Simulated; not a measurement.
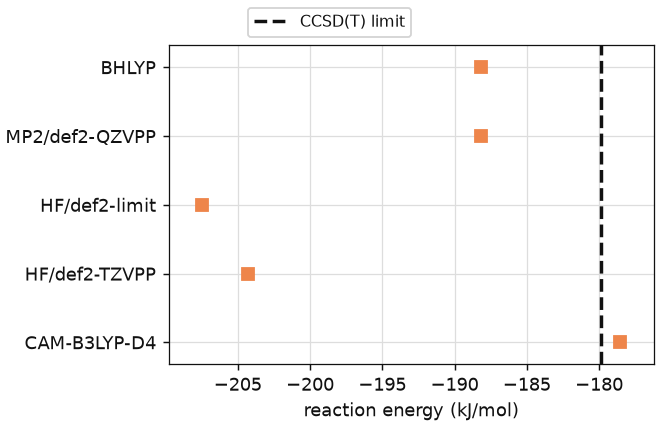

Electronic reaction energy of Si₂HF₅ (F[SiH](F)[Si](F)(F)F) + SiH₄O (O[SiH3]) → Si₂H₄OF₂ (F[SiH](F)O[SiH3]) + SiHF₃ (F[SiH](F)F) (SMILES in brackets) at several levels (functionals in def2-TZVPP unless a basis is named), isolated molecules at PBE0-D4 triple-zeta geometries, minima by their frequencies, no zero-point or thermal terms. The line is frozen-core CCSD(T) at the basis limit (MP2 extrapolated from triple and quadruple zeta, plus CCSD(T) less MP2 in a smaller set). No dispersion term is added to BHLYP. The distance of MP2/def2-QZVPP to the limit includes basis error.

**What do zero-point energy and temperature add?**

Zero-point change −0.4 kJ/mol; at 298.15 K and 1 bar the CCSD(T) limit plus thermal terms gives an enthalpy of reaction of −182.4 and a free energy of −183.2 kJ/mol (harmonic PBE0-D4 modes, ideal gas).

**What range do the values span, the line included?**

From −207.5 kJ/mol (HF/def2-limit) to −178.5 kJ/mol (CAM-B3LYP-D4).

Note: one conformer of each flexible molecule.
